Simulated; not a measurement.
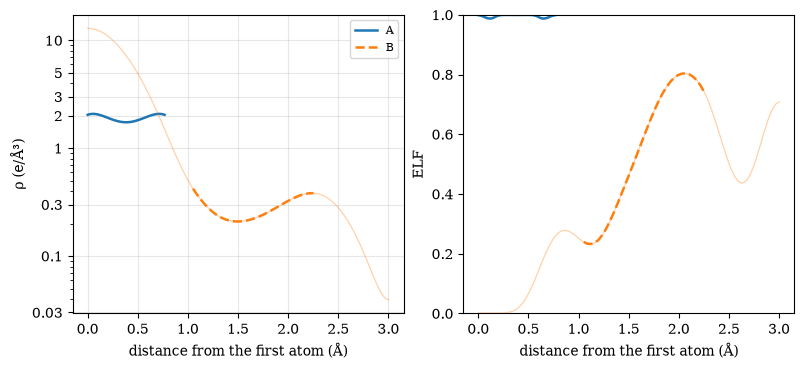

Figure. In₂SiH₂. Valence pseudo-density and ELF along straight lines between neighbouring atoms. Thin, pale parts lie inside the atomic spheres.

Space group I4/mmm; a generated structure, not necessarily the stable one.

Method: DFT PBE, scalar-relativistic, plane waves, PAW.

The density is the valence pseudo-density of a PAW calculation; it isn't the true density close to the nuclei.

**Which curve belongs to which contact (H–H and In–Si)? The first atom named is at distance zero.**

Curve A: H–H (0.77 Å): ρ is about 1.7 e/Å³ halfway; the ELF peaks at about 1 between the atoms. Curve B: In–Si (3.00 Å): the density is about 0.21 e/Å³ at the midpoint; the ELF peaks at about 0.80 in the valence shell of Si, 0.9 Å from its nucleus, and drops to about 0.25 between the two atoms.

Timing: the PBE single point behind this (5 atoms in its input) took 72 s of wall time on one thread of Arm Neoverse V1, with a peak memory of 0.51 GiB. The host was shared, and the program was a development build.
